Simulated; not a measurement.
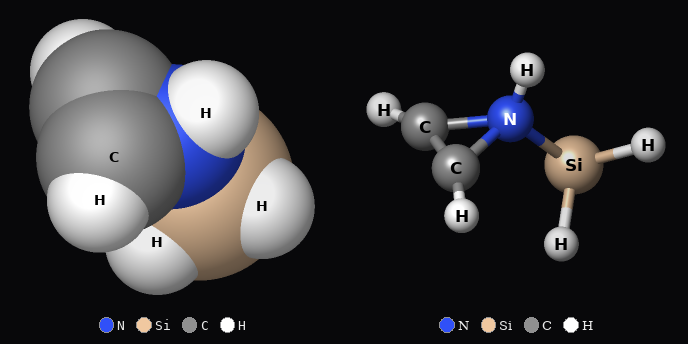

(Drawn from a calculation with the program.)

Two views of one molecule.

Count the atoms of each element.

Answer. C₂H₅NSi, 9 atoms: 2 carbon, 5 hydrogen, 1 nitrogen and 1 silicon.

Count the bonded pairs by element.

Answer. 2 C–H, 2 Si–H, 2 C–N, 1 N–Si, 1 N–H, 1 C–C. Sticks follow a distance rule.

How many sets of symmetry-equivalent atoms are there?

Answer. 9: 1 N, 1 Si, 1 C, 1 C, 1 H, 1 H, 1 H, 1 H, 1 H.

The PBE0-D4/def2-TZVP run behind this (9 atoms in its input) took 38 s of wall time on 2 threads of Arm Neoverse V1. The host was shared, so the time is rough. The program was a development build.
